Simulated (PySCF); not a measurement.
# CH₈SeSi₃: core binding energies at several levels of theory, part 2 of 4

PySCF 2.14.0. Atoms count from 0. The steps go on from the part before.

**5. X-ray photoelectron lines: PBE0, X2C**

Job settings and geometry (Å):

```
{"job": {"kind": "xps", "xc": "PBE0"}, "charge": 0, "multiplicity": 1}
Si    -2.236719     0.186980    -0.848385
Si    -0.206738     0.947699     0.033963
C      0.684880    -0.305676     1.148638
Si     2.078190    -0.654418    -0.083820
Se     1.402401     0.915468    -1.623788
H     -2.683754     1.100035    -1.944697
H     -2.019810    -1.182399    -1.409062
H     -3.308527     0.121165     0.195133
H     -0.344584     2.304535     0.649436
H      1.052085     0.158354     2.077055
H      0.084516    -1.190137     1.410042
H      2.049653    -2.041741    -0.635823
H      3.450908    -0.377843     0.436274
```

Method: delta-SCF UKS PBE0, pcX-2 on the ionised atom, pcseg-1 elsewhere, spin-free X2C.

The log of the run:

```text
ground state, core basis on atom 0 (Si), 177 functions
  cycle   1  E = -3335.73695811  |g| = 3.57e-01
  cycle   2  E = -3335.72342837  |g| = 4.06e-01
  cycle   3  E = -3335.77605620  |g| = 2.18e-02
  cycle   4  E = -3335.77620668  |g| = 9.93e-03
  cycle   5  E = -3335.77623994  |g| = 3.27e-03
  cycle   6  E = -3335.77624420  |g| = 7.56e-04
  cycle   7  E = -3335.77624250  |g| = 1.88e-04
  E(ground) = -3335.77829115 Eh
hole in Si 1s of atom 0
  cycle   1  E = -3266.92023990  |g| = 4.38e+00
  cycle   2  E = -3267.21805265  |g| = 1.93e+00
  cycle   3  E = -3267.77848384  |g| = 5.93e-01
  cycle   4  E = -3267.97245719  |g| = 2.34e-01
  cycle   5  E = -3268.00937882  |g| = 7.08e-02
  cycle   6  E = -3268.01264896  |g| = 1.45e-02
  cycle   7  E = -3268.01277300  |g| = 7.38e-03
  cycle   8  E = -3268.01280387  |g| = 1.24e-03
  cycle   9  E = -3268.01280471  |g| = 3.49e-04
  E(ion) = -3268.01485031 Eh   <S^2> = 0.7520   hole on atom = 1.000   binding energy = 1843.937 eV
hole in Si 2p of atom 0
  cycle   1  E = -3331.52945836  |g| = 1.22e+00
  cycle   2  E = -3331.50897350  |g| = 9.61e-01
  cycle   3  E = -3331.83939826  |g| = 2.01e-01
  cycle   4  E = -3331.86578445  |g| = 8.15e-02
  cycle   5  E = -3331.87016749  |g| = 2.37e-02
  cycle   6  E = -3331.87054993  |g| = 5.54e-03
  cycle   7  E = -3331.87056872  |g| = 1.61e-03
  cycle   8  E = -3331.87056932  |g| = 6.91e-04
  cycle   9  E = -3331.87056953  |g| = 1.73e-04
  E(ion) = -3331.87267289 Eh   <S^2> = 0.7536   hole on atom = 1.002   binding energy = 106.277 eV
  2p3/2 = 106.066 eV   2p1/2 = 106.682 eV
ground state, core basis on atom 1 (Si), 177 functions
  cycle   1  E = -3335.77889730  |g| = 2.08e-01
  cycle   2  E = -3335.77891203  |g| = 2.69e-02
  cycle   3  E = -3335.77886502  |g| = 2.50e-02
  cycle   4  E = -3335.77903096  |g| = 4.55e-03
  cycle   5  E = -3335.77903797  |g| = 8.17e-04
  cycle   6  E = -3335.77903434  |g| = 7.89e-05
  E(ground) = -3335.78138050 Eh
hole in Si 1s of atom 1
  cycle   1  E = -3266.89499909  |g| = 4.39e+00
  cycle   2  E = -3266.88965422  |g| = 2.12e+00
  cycle   3  E = -3267.42231741  |g| = 8.95e-01
  cycle   4  E = -3267.91742612  |g| = 3.41e-01
  cycle   5  E = -3267.99600408  |g| = 8.09e-02
  cycle   6  E = -3267.99938461  |g| = 3.84e-02
  cycle   7  E = -3268.00027554  |g| = 7.55e-03
  cycle   8  E = -3268.00031126  |g| = 1.52e-03
  cycle   9  E = -3268.00031337  |g| = 3.97e-04
  E(ion) = -3268.00263035 Eh   <S^2> = 0.7522   hole on atom = 1.000   binding energy = 1844.354 eV
hole in Si 2p of atom 1
  cycle   1  E = -3331.50701928  |g| = 1.23e+00
  cycle   2  E = -3331.23619800  |g| = 1.20e+00
  cycle   3  E = -3331.78498588  |g| = 3.19e-01
  cycle   4  E = -3331.85453291  |g| = 9.28e-02
  cycle   5  E = -3331.85997185  |g| = 3.42e-02
  cycle   6  E = -3331.86074744  |g| = 6.70e-03
  cycle   7  E = -3331.86077499  |g| = 1.72e-03
  cycle   8  E = -3331.86077743  |g| = 6.67e-04
  cycle   9  E = -3331.86077894  |g| = 2.63e-04
  E(ion) = -3331.86306463 Eh   <S^2> = 0.7550   hole on atom = 1.002   binding energy = 106.623 eV
  2p3/2 = 106.374 eV   2p1/2 = 106.992 eV
ground state, core basis on atom 2 (C), 166 functions
  cycle   1  E = -3335.71447302  |g| = 5.81e-02
  cycle   2  E = -3335.71444964  |g| = 1.60e-02
  cycle   3  E = -3335.71442152  |g| = 1.88e-02
  cycle   4  E = -3335.71452199  |g| = 1.20e-03
  cycle   5  E = -3335.71452240  |g| = 1.77e-04
  E(ground) = -3335.71629472 Eh
hole in C 1s of atom 2
  cycle   1  E = -3324.48830622  |g| = 1.52e+00
  cycle   2  E = -3323.88083610  |g| = 1.76e+00
  cycle   3  E = -3325.02654666  |g| = 3.00e-01
  cycle   4  E = -3325.06060360  |g| = 1.39e-01
  cycle   5  E = -3325.07397739  |g| = 3.03e-02
  cycle   6  E = -3325.07456337  |g| = 3.27e-03
  cycle   7  E = -3325.07457299  |g| = 1.55e-03
  cycle   8  E = -3325.07457502  |g| = 7.47e-04
  cycle   9  E = -3325.07457708  |g| = 3.02e-04
  E(ion) = -3325.07633284 Eh   <S^2> = 0.7642   hole on atom = 1.000   binding energy = 289.528 eV
ground state, core basis on atom 3 (Si), 177 functions
  cycle   1  E = -3335.77992467  |g| = 2.09e-01
  cycle   2  E = -3335.77995030  |g| = 3.13e-02
  cycle   3  E = -3335.77993604  |g| = 2.71e-02
  cycle   4  E = -3335.78010308  |g| = 4.09e-03
  cycle   5  E = -3335.78010894  |g| = 6.98e-04
  cycle   6  E = -3335.78010952  |g| = 8.47e-05
  E(ground) = -3335.78217864 Eh
hole in Si 1s of atom 3
  cycle   1  E = -3266.89613598  |g| = 4.39e+00
  cycle   2  E = -3266.97717383  |g| = 2.07e+00
  cycle   3  E = -3267.50341991  |g| = 8.30e-01
  cycle   4  E = -3267.91543220  |g| = 3.22e-01
  cycle   5  E = -3267.98656428  |g| = 7.95e-02
  cycle   6  E = -3267.98988235  |g| = 3.66e-02
  cycle   7  E = -3267.99068590  |g| = 6.86e-03
  cycle   8  E = -3267.99071509  |g| = 1.48e-03
  cycle   9  E = -3267.99071756  |g| = 3.37e-04
  E(ion) = -3267.99273776 Eh   <S^2> = 0.7522   hole on atom = 1.000   binding energy = 1844.645 eV
hole in Si 2p of atom 3
  cycle   1  E = -3331.50812792  |g| = 1.23e+00
  cycle   2  E = -3331.31055763  |g| = 1.14e+00
  cycle   3  E = -3331.78142425  |g| = 3.09e-01
  cycle   4  E = -3331.84731790  |g| = 8.60e-02
  cycle   5  E = -3331.85195869  |g| = 3.31e-02
  cycle   6  E = -3331.85266475  |g| = 6.96e-03
  cycle   7  E = -3331.85269286  |g| = 1.69e-03
  cycle   8  E = -3331.85269423  |g| = 6.15e-04
  cycle   9  E = -3331.85269552  |g| = 2.35e-04
  E(ion) = -3331.85470130 Eh   <S^2> = 0.7548   hole on atom = 1.002   binding energy = 106.872 eV
  2p3/2 = 106.624 eV   2p1/2 = 107.242 eV
```

Wall time 87 s (1 thread of Arm Neoverse V1, shared host); peak memory 0.8 GiB.

Binding energies by hole, beside the orbital energy of the ground state; the difference holds orbital relaxation and, for a density functional, its self-interaction error:

```csv
hole,stands for,environment,ΔSCF (eV; 2p as the shell's mean),−ε (eV),⟨S²⟩
Si1s on Si0,Si0,"silicon bonded to Si, 3 H",1843.94,1806.6,0.752
Si2p on Si0,Si0,"silicon bonded to Si, 3 H",106.27,99.6,0.754
Si1s on Si1,Si1,"silicon bonded to C, Se, Si, H, in a 4-membered ring",1844.35,1807.4,0.752
Si2p on Si1,Si1,"silicon bonded to C, Se, Si, H, in a 4-membered ring",106.58,100.2,0.755
C1s on C2,C2,sp3 CH2 bonded to 2 Si,289.53,278.5,0.764
Si1s on Si3,Si3,"silicon bonded to C, Se, 2 H, in a 4-membered ring",1844.64,1807.4,0.752
Si2p on Si3,Si3,"silicon bonded to C, Se, 2 H, in a 4-membered ring",106.83,100.2,0.755
```

With the spin-orbit splitting: Si0 2p3/2 106.07, 2p1/2 106.68 eV; Si1 2p3/2 106.37, 2p1/2 106.99 eV; Si3 2p3/2 106.62, 2p1/2 107.24 eV. The table gives each 2p level as the mean over the whole 2p shell (two parts 2p3/2, one part 2p1/2), which differs a little from the single hole in the log.

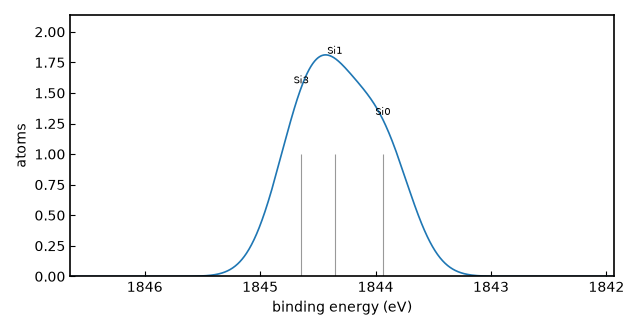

The Si1s photoelectron lines, weighted by the number of atoms. Lines are broadened to a width of 0.60 eV (Gaussian).

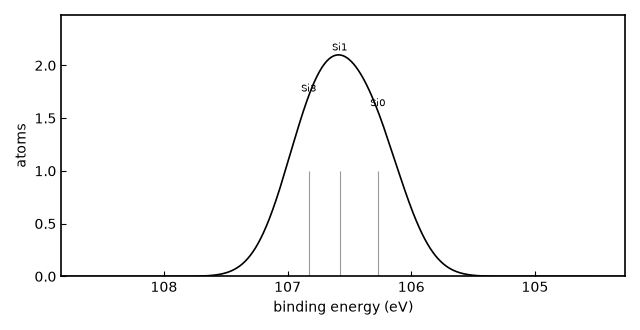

The Si2p photoelectron lines, weighted by the number of atoms. Lines are broadened to a width of 0.60 eV (Gaussian).

**6. Core-electron binding energies: PBE, X2C**

The job, as its differences from that of step 5:

```diff
@@ -1,2 +1,2 @@
-{"job": {"kind": "xps", "xc": "PBE0"}, "charge": 0, "multiplicity": 1}
+{"job": {"kind": "xps", "xc": "PBE"}, "charge": 0, "multiplicity": 1}
 Si    -2.236719     0.186980    -0.848385
```

Method: delta-SCF UKS PBE, pcX-2 on the ionised atom, pcseg-1 elsewhere, spin-free X2C.

The log of the run:

```text
ground state, core basis on atom 0 (Si), 177 functions
  cycle   1  E = -3335.55263314  |g| = 4.66e-01
  cycle   2  E = -3335.44413930  |g| = 7.37e-01
  cycle   3  E = -3335.61521805  |g| = 5.96e-02
  cycle   4  E = -3335.61659655  |g| = 1.81e-02
  cycle   5  E = -3335.61670904  |g| = 7.19e-03
  cycle   6  E = -3335.61672508  |g| = 2.08e-03
  cycle   7  E = -3335.61672917  |g| = 4.20e-04
  E(ground) = -3335.61958847 Eh
hole in Si 1s of atom 0
  cycle   1  E = -3266.79379730  |g| = 4.42e+00
  cycle   2  E = -3262.99956190  |g| = 3.17e+00
  cycle   3  E = -3250.70386407  |g| = 2.87e+00
  cycle   4  E = -3265.29025605  |g| = 1.49e+00
  cycle   5  E = -3267.67753332  |g| = 5.01e-01
  cycle   6  E = -3267.77749899  |g| = 3.83e-01
  cycle   7  E = -3267.88418366  |g| = 1.31e-01
  cycle   8  E = -3267.89302324  |g| = 6.16e-02
  cycle   9  E = -3267.89548062  |g| = 1.77e-02
  cycle  10  E = -3267.89569898  |g| = 2.80e-03
  cycle  11  E = -3267.89570729  |g| = 1.22e-03
  cycle  12  E = -3267.89570810  |g| = 4.35e-04
  E(ion) = -3267.89856700 Eh   <S^2> = 0.7515   hole on atom = 1.000   binding energy = 1842.783 eV
hole in Si 2p of atom 0
  cycle   1  E = -3331.37903552  |g| = 1.23e+00
  cycle   2  E = -3329.42162209  |g| = 1.84e+00
  cycle   3  E = -3331.40999374  |g| = 5.97e-01
  cycle   4  E = -3331.70073475  |g| = 1.82e-01
  cycle   5  E = -3331.71029821  |g| = 1.30e-01
  cycle   6  E = -3331.72233826  |g| = 4.38e-02
  cycle   7  E = -3331.72360581  |g| = 1.13e-02
  cycle   8  E = -3331.72368161  |g| = 4.45e-03
  cycle   9  E = -3331.72369470  |g| = 1.13e-03
  cycle  10  E = -3331.72369363  |g| = 2.84e-04
  E(ion) = -3331.72662590 Eh   <S^2> = 0.7522   hole on atom = 1.002   binding energy = 105.933 eV
  2p3/2 = 105.718 eV   2p1/2 = 106.341 eV
ground state, core basis on atom 1 (Si), 177 functions
  cycle   1  E = -3335.61882324  |g| = 2.67e-01
  cycle   2  E = -3335.61866047  |g| = 4.71e-02
  cycle   3  E = -3335.61803469  |g| = 5.83e-02
  cycle   4  E = -3335.61901690  |g| = 1.35e-02
  cycle   5  E = -3335.61907592  |g| = 3.35e-03
  cycle   6  E = -3335.61908016  |g| = 4.66e-04
  E(ground) = -3335.62231846 Eh
hole in Si 1s of atom 1
  cycle   1  E = -3266.76991592  |g| = 4.42e+00
  cycle   2  E = -3265.67137606  |g| = 2.75e+00
  cycle   3  E = -3266.23671367  |g| = 1.40e+00
  cycle   4  E = -3267.56444743  |g| = 6.69e-01
  cycle   5  E = -3267.82808378  |g| = 2.89e-01
  cycle   6  E = -3267.86849212  |g| = 1.54e-01
  cycle   7  E = -3267.88288300  |g| = 3.38e-02
  cycle   8  E = -3267.88374130  |g| = 8.95e-03
  cycle   9  E = -3267.88379298  |g| = 2.93e-03
  cycle  10  E = -3267.88379876  |g| = 6.29e-04
  cycle  11  E = -3267.88379802  |g| = 2.05e-04
  E(ion) = -3267.88700713 Eh   <S^2> = 0.7517   hole on atom = 1.000   binding energy = 1843.172 eV
hole in Si 2p of atom 1
  cycle   1  E = -3331.35747935  |g| = 1.24e+00
  cycle   2  E = -3330.38547760  |g| = 1.70e+00
  cycle   3  E = -3331.51205982  |g| = 5.04e-01
  cycle   4  E = -3331.67699154  |g| = 2.21e-01
  cycle   5  E = -3331.70571930  |g| = 1.05e-01
  cycle   6  E = -3331.71368064  |g| = 2.29e-02
  cycle   7  E = -3331.71396993  |g| = 8.04e-03
  cycle   8  E = -3331.71401054  |g| = 2.35e-03
  cycle   9  E = -3331.71401252  |g| = 4.29e-04
  E(ion) = -3331.71718190 Eh   <S^2> = 0.7528   hole on atom = 1.002   binding energy = 106.264 eV
  2p3/2 = 106.005 eV   2p1/2 = 106.631 eV
ground state, core basis on atom 2 (C), 166 functions
  cycle   1  E = -3335.55408000  |g| = 7.29e-02
  cycle   2  E = -3335.55388283  |g| = 3.11e-02
  cycle   3  E = -3335.55359184  |g| = 4.36e-02
  cycle   4  E = -3335.55416704  |g| = 4.30e-03
  cycle   5  E = -3335.55417415  |g| = 7.26e-04
  cycle   6  E = -3335.55417487  |g| = 1.44e-04
  E(ground) = -3335.55665440 Eh
hole in C 1s of atom 2
  cycle   1  E = -3324.33982802  |g| = 1.53e+00
  cycle   2  E = -3321.60287056  |g| = 2.64e+00
  cycle   3  E = -3324.70258889  |g| = 5.40e-01
  cycle   4  E = -3324.71217989  |g| = 5.18e-01
  cycle   5  E = -3324.91857507  |g| = 1.23e-01
  cycle   6  E = -3324.92724447  |g| = 2.76e-02
  cycle   7  E = -3324.92769303  |g| = 1.32e-02
  cycle   8  E = -3324.92782501  |g| = 2.35e-03
  cycle   9  E = -3324.92782861  |g| = 7.52e-04
  cycle  10  E = -3324.92782676  |g| = 2.86e-04
  E(ion) = -3324.93030765 Eh   <S^2> = 0.7616   hole on atom = 1.000   binding energy = 289.158 eV
ground state, core basis on atom 3 (Si), 177 functions
  cycle   1  E = -3335.62023756  |g| = 2.68e-01
  cycle   2  E = -3335.62012091  |g| = 4.97e-02
  cycle   3  E = -3335.61975507  |g| = 5.38e-02
  cycle   4  E = -3335.62046515  |g| = 1.06e-02
  cycle   5  E = -3335.62049967  |g| = 1.42e-03
  cycle   6  E = -3335.62049975  |g| = 3.68e-04
  E(ground) = -3335.62339025 Eh
hole in Si 1s of atom 3
  cycle   1  E = -3266.77133619  |g| = 4.42e+00
  cycle   2  E = -3264.62408824  |g| = 3.01e+00
  cycle   3  E = -3259.22831055  |g| = 2.46e+00
  cycle   4  E = -3263.15843704  |g| = 1.74e+00
  cycle   5  E = -3267.73399557  |g| = 3.93e-01
  cycle   6  E = -3267.76247196  |g| = 3.80e-01
  cycle   7  E = -3267.86430970  |g| = 1.15e-01
  cycle   8  E = -3267.87281171  |g| = 5.81e-02
  cycle   9  E = -3267.87473193  |g| = 1.79e-02
  cycle  10  E = -3267.87492586  |g| = 3.75e-03
  cycle  11  E = -3267.87493506  |g| = 1.29e-03
  cycle  12  E = -3267.87493397  |g| = 2.98e-04
  E(ion) = -3267.87775889 Eh   <S^2> = 0.7516   hole on atom = 1.000   binding energy = 1843.453 eV
hole in Si 2p of atom 3
  cycle   1  E = -3331.35879238  |g| = 1.24e+00
  cycle   2  E = -3330.14215673  |g| = 1.79e+00
  cycle   3  E = -3331.49851916  |g| = 5.03e-01
  cycle   4  E = -3331.65485457  |g| = 2.64e-01
  cycle   5  E = -3331.69587807  |g| = 1.19e-01
  cycle   6  E = -3331.70597645  |g| = 2.81e-02
  cycle   7  E = -3331.70642850  |g| = 1.10e-02
  cycle   8  E = -3331.70650795  |g| = 3.41e-03
  cycle   9  E = -3331.70651628  |g| = 6.26e-04
  cycle  10  E = -3331.70651557  |g| = 2.00e-04
  E(ion) = -3331.70931492 Eh   <S^2> = 0.7527   hole on atom = 1.002   binding energy = 106.507 eV
  2p3/2 = 106.248 eV   2p1/2 = 106.874 eV
```

Wall time 35 s (1 thread of Arm Neoverse V1, shared host); peak memory 0.61 GiB.

Binding energies by hole, beside the orbital energy of the ground state; the difference holds orbital relaxation and, for a density functional, its self-interaction error:

```csv
hole,stands for,environment,ΔSCF (eV; 2p as the shell's mean),−ε (eV),⟨S²⟩
Si1s on Si0,Si0,"silicon bonded to Si, 3 H",1842.78,1783.5,0.752
Si2p on Si0,Si0,"silicon bonded to Si, 3 H",105.93,94.1,0.752
Si1s on Si1,Si1,"silicon bonded to C, Se, Si, H, in a 4-membered ring",1843.17,1784.2,0.752
Si2p on Si1,Si1,"silicon bonded to C, Se, Si, H, in a 4-membered ring",106.21,94.7,0.753
C1s on C2,C2,sp3 CH2 bonded to 2 Si,289.16,269.3,0.762
Si1s on Si3,Si3,"silicon bonded to C, Se, 2 H, in a 4-membered ring",1843.45,1784.2,0.752
Si2p on Si3,Si3,"silicon bonded to C, Se, 2 H, in a 4-membered ring",106.46,94.7,0.753
```

With the spin-orbit splitting: Si0 2p3/2 105.72, 2p1/2 106.34 eV; Si1 2p3/2 106.00, 2p1/2 106.63 eV; Si3 2p3/2 106.25, 2p1/2 106.87 eV. The table gives each 2p level as the mean over the whole 2p shell (two parts 2p3/2, one part 2p1/2), which differs a little from the single hole in the log.

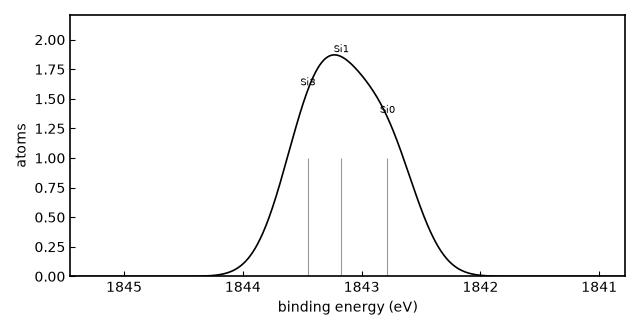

The Si1s photoelectron lines, weighted by the number of atoms. Lines are broadened to a width of 0.60 eV (Gaussian).

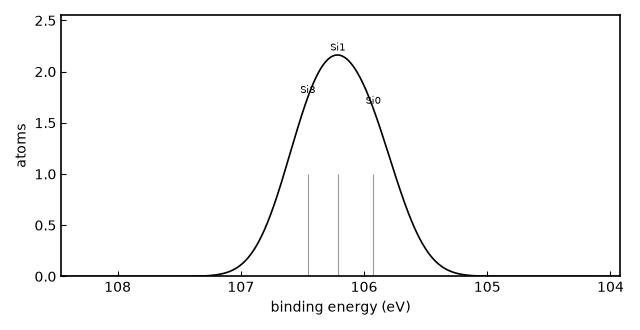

The Si2p photoelectron lines, weighted by the number of atoms. Lines are broadened to a width of 0.60 eV (Gaussian).

[end of part 2 of 4]
